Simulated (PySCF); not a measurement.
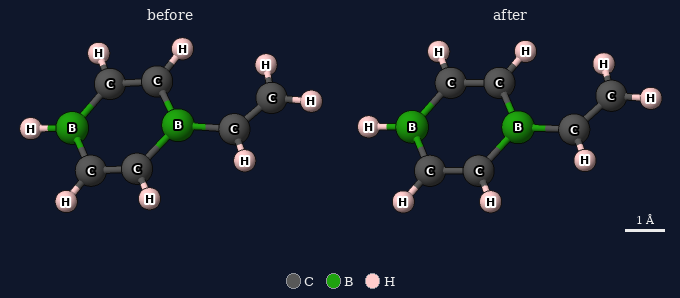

The structure of C6H8B2 before (left) and after (right) a relaxation, at one scale.

The picture is a ball-and-stick view, seen at a tilt.

The start comes from GFN2-xTB. Its atoms were then displaced at random by about 0.01 Å.

Method: PBE0-D3(BJ)/def2-SVP geometry optimisation, gas phase in PySCF 2.14.0, density-fitted response routines. 

### Describe what moved and what it gained.

An H atom moves most after the best rigid fit: 0.13 Å. Largest moves by element: H 0.13 Å, C 0.09 Å, B 0.07 Å. Near-neighbour distances that change, for instance: B–H 1.160 → 1.212 Å, C–C 1.309 → 1.354 Å, C–H 1.058 → 1.098 Å, B–C 1.541 → 1.565 Å. Among the angles between lasting bonds that change: C–B–C 114.9° → 118.4°, H–C–H 112.4° → 115.8°, B–C–H 117.0° → 119.7°. Over 6 geometry steps the energy falls by 25.0 kJ/mol.

Time and hardware: the PBE0-D3(BJ)/def2-SVP geometry optimisation behind this (16 atoms in its input) took 1.9 min of wall time on one thread of Arm Neoverse N1, with a peak memory of 0.6 GiB. The host was shared with other jobs.
